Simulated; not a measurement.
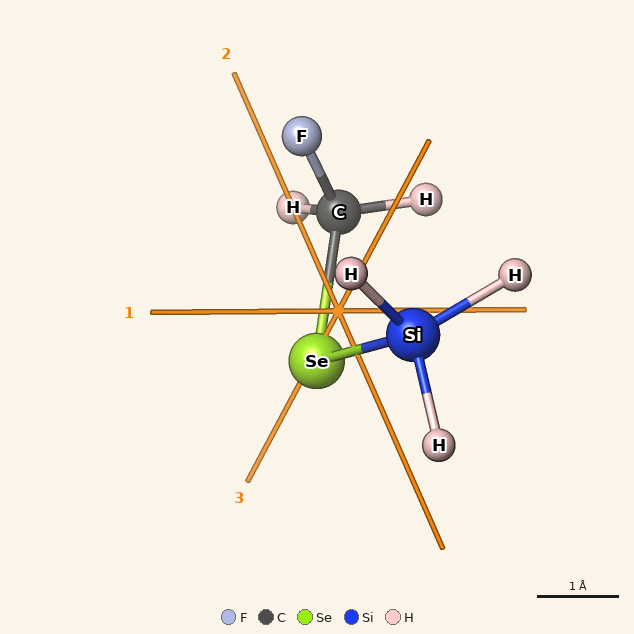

The three principal axes of inertia are drawn and numbered. Distant atoms are faded towards the background colour. The geometry was computed by an optimisation with PBE-D4/def2-SVP. No frequency run is at hand to confirm it as a minimum. Masses are those of the most abundant isotopes; constants are for the rigid equilibrium geometry.

**Which line is the a axis (least moment of inertia), which b and which c?**

a is line 2, b is line 3, c is line 1; the moments are 130, 182, 290 u Å².

**What kind of rotor is it, and what are its rotational constants in GHz?**

An asymmetric top (C1): A = 3.89, B = 2.78, C = 1.74 GHz. Ray's parameter κ is −0.04, midway between the limits.

Run time: the calculation behind this (9 atoms in its input) took 12 s on 4 threads of AMD EPYC 7B13. The host was shared with other jobs. The program was a development build.
